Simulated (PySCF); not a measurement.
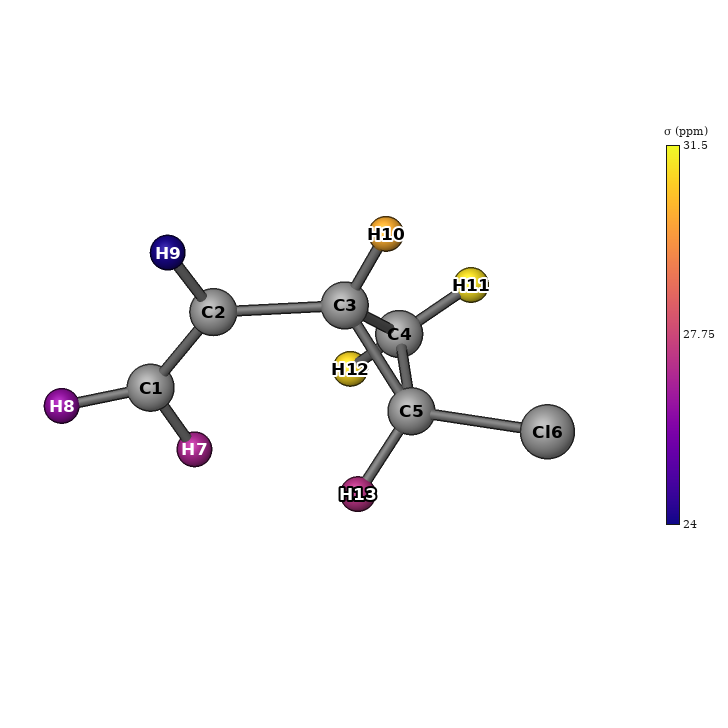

Atoms are coloured by their isotropic NMR shieldings (H only, the others grey). Geometry: a frame of a GFN2-xTB molecular-dynamics simulation, not a minimum. Level of theory: GIAO PBE0/pcSseg-1 NMR shielding, non-relativistic, gas phase (PySCF 2.14.0).

List the isotropic NMR shieldings of the H atoms.

```csv
atom,σ (ppm)
H7,26.96
H8,26.32
H9,24.13
H10,30.16
H11,31.09
H12,30.93
H13,27.30
```

Time and hardware: the PBE0/pcSseg-1 NMR shielding run behind this (13 atoms in its input) needed 11 s of wall time on one thread of Arm Neoverse V2, with a peak memory of 0.72 GiB. The host was shared with other jobs, which can slow a run.
